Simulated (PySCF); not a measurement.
## Electronic structure of WF (sextet) in real space

```xyz
2

W     0.0000    0.0000   -0.1778
F     0.0000    0.0000    1.7212
```

Core potentials replace the inner electrons of W.

All numbers below come from PBE0/def2-TZVPPD, non-relativistic Hamiltonian with scalar-relativistic core potentials where named, at a bond length of 1.899 Å in PySCF.

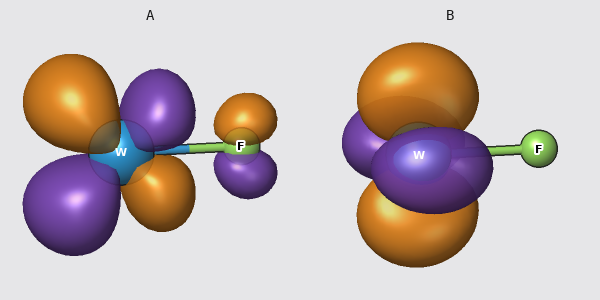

Figure 1. Two frontier α-spin orbitals, each drawn at the value that holds 80 % of its norm (orange and purple are the two phases), in no order; of a degenerate pair one member is drawn.

### Label each orbital by symmetry, say whether it is occupied, and order them by energy.

Orbital B: δ, occupied in this spin, −6.38 eV; almost wholly on W.
Orbital A: π, occupied in this spin, −5.80 eV; mainly on W (90 %).

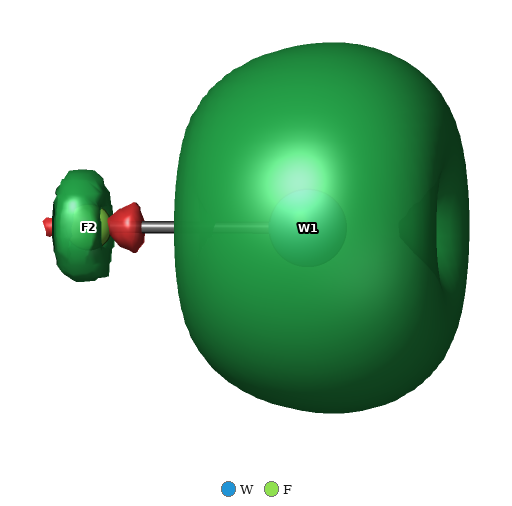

Figure 2. Isosurfaces of the spin density (α minus β) at +0.08 (green) and −0.08 e/Å³ (red), seen from one side.

### Which atoms carry the spin?

The unpaired spin (5 electrons) lies mostly on W1 (about 4.9) and F2 (about 0.1), in electrons by Hirshfeld's partition.

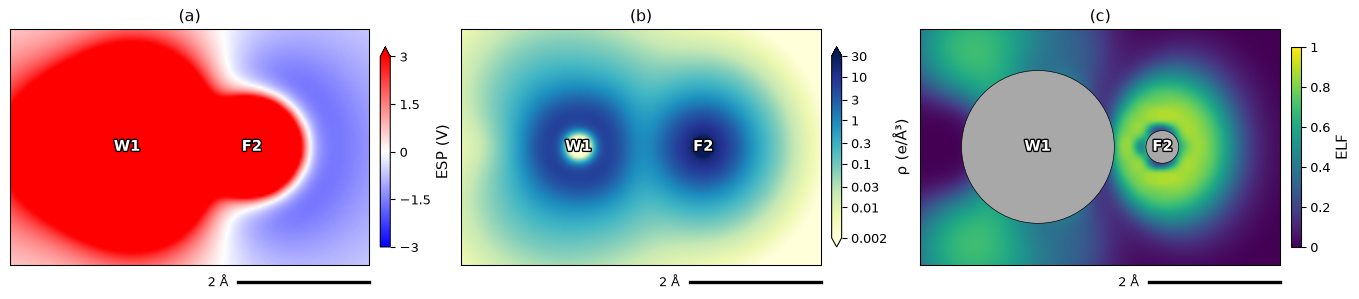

Figure 3. (a) electrostatic potential; (b) electron density; (c) electron localisation function on a plane that holds the molecular axis. Grey discs cover the atomic cores in the ELF map.

### What does the map show?

The plane passes through W and F nuclei. W–F (1.90 Å): the density is about 0.97 e/Å³ at the midpoint; the ELF peaks at about 0.85 in the valence shell of F, 0.6 Å from its nucleus, and drops to about 0.20 between the two atoms. In this plane, outside the dense part of the molecule, the potential is most negative (−1.6 V) near F2.

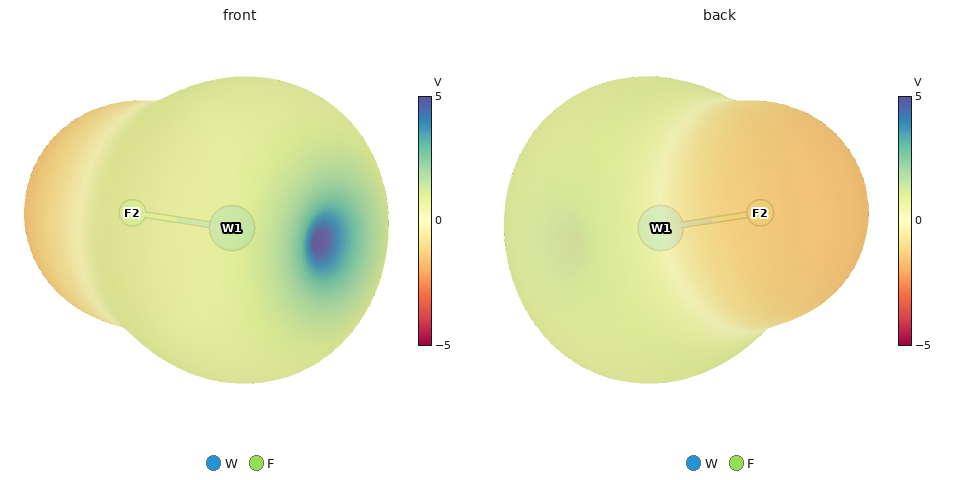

Figure 4. The molecular electrostatic potential painted on the density surface at 0.002 e/bohr³, seen from the front and from behind; red is negative and blue positive.

### Which sites attract a positive test charge, and which a negative one?

A positive charge is drawn to the negative regions and a negative charge to the positive ones. The most negative region (about −1.5 V) lies over F2, the most positive (about +4.7 V) over W1.
